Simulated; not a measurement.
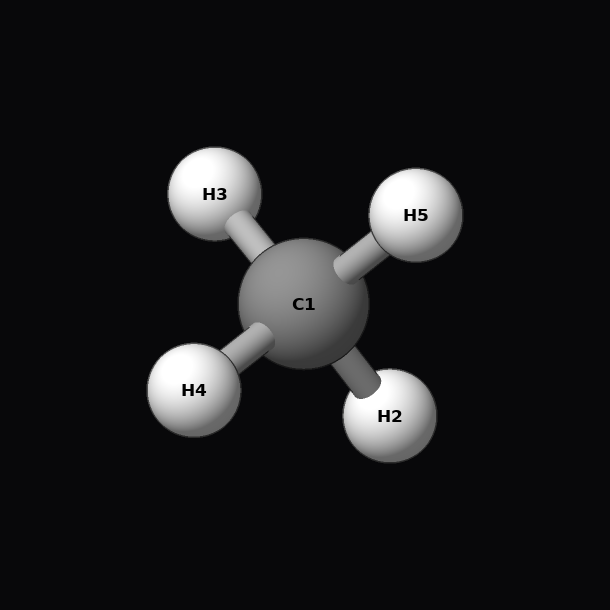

The questions are on Mulliken charges. Computed geometry: PBE0-D4/def2-TZVP optimisation. Level of theory: RKS PBE0-D4/def2-TZVP.

Give the Mulliken charges atom by atom.

```csv
atom,value (e)
C1,−0.53
H2,0.13
H3,0.13
H4,0.13
H5,0.13
```

Mulliken values depend strongly on the basis set and can even reverse the polarity of a bond.

Cost: the PBE0-D4/def2-TZVP vibrational analysis behind this (5 atoms in its input) took 3.8 s of wall time on 4 threads of AMD EPYC 7R13. The host was shared, and the program was a development build.
